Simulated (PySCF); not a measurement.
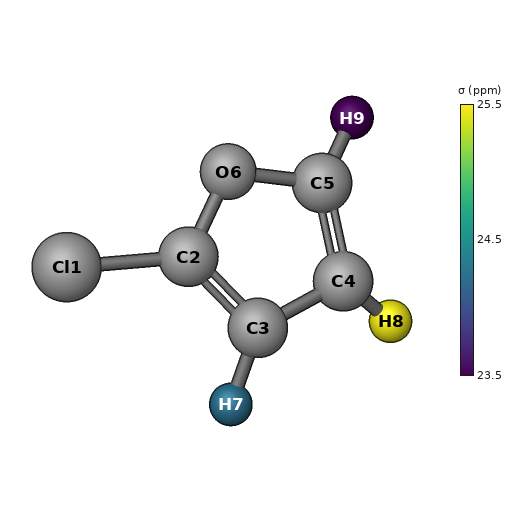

Atoms are coloured by their isotropic NMR shieldings (H only, the others grey). Geometry: a frame of a GFN2-xTB molecular-dynamics simulation, not a minimum. Method: GIAO PBE0/pcSseg-1 NMR shielding, non-relativistic, gas phase (PySCF 2.14.0).

List the isotropic NMR shieldings of the H atoms.

| atom | σ (ppm) |
| --- | --- |
| H7 | 24.24 |
| H8 | 25.44 |
| H9 | 23.52 |

Run time: the PBE0/pcSseg-1 NMR shielding run behind this (9 atoms in its input) took 31 s (wall time) on one thread (processor not recorded).
